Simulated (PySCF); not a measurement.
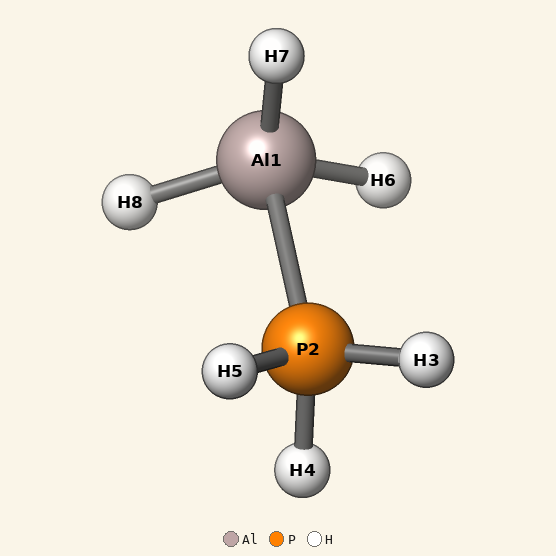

Computed geometry: PBE0-D3(BJ)/def2-SVP optimisation. No frequency run is at hand to confirm it as a minimum. Properties computed with B3LYP/pcJ-1 indirect spin-spin coupling, non-relativistic, gas phase (PySCF 2.14.0). Isotopes: 27Al, 1H, 31P.

Give the spin–spin coupling constants of these pairs, with the number of bonds between them: Al1/H6, P2/H4, P2/H3, Al1/H5, P2/H8, P2/H6, P2/H7, H3/H5, H7/H8, H3/H8, H3/H7, H4/H8, H4/H7.

```json
{"pair": "Al1, H6", "bonds apart": "1", "J (Hz)": "285.4"}
{"pair": "P2, H4", "bonds apart": "1", "J (Hz)": "295.6"}
{"pair": "P2, H3", "bonds apart": "1", "J (Hz)": "295.5"}
{"pair": "Al1, H5", "bonds apart": "2", "J (Hz)": "−1.4"}
{"pair": "P2, H8", "bonds apart": "2", "J (Hz)": "37.9"}
{"pair": "P2, H6", "bonds apart": "2", "J (Hz)": "38.5"}
{"pair": "P2, H7", "bonds apart": "2", "J (Hz)": "37.5"}
{"pair": "H3, H5", "bonds apart": "2", "J (Hz)": "−9.6"}
{"pair": "H7, H8", "bonds apart": "2", "J (Hz)": "13.5"}
{"pair": "H3, H8", "bonds apart": "3", "J (Hz)": "16.4"}
{"pair": "H3, H7", "bonds apart": "3", "J (Hz)": "−1.0"}
{"pair": "H4, H8", "bonds apart": "3", "J (Hz)": "−0.5"}
{"pair": "H4, H7", "bonds apart": "3", "J (Hz)": "16.1"}
```

Cost: the B3LYP/pcJ-1 indirect spin-spin coupling run behind this (8 atoms in its input) needed 9 s of wall time on one thread (processor not recorded).
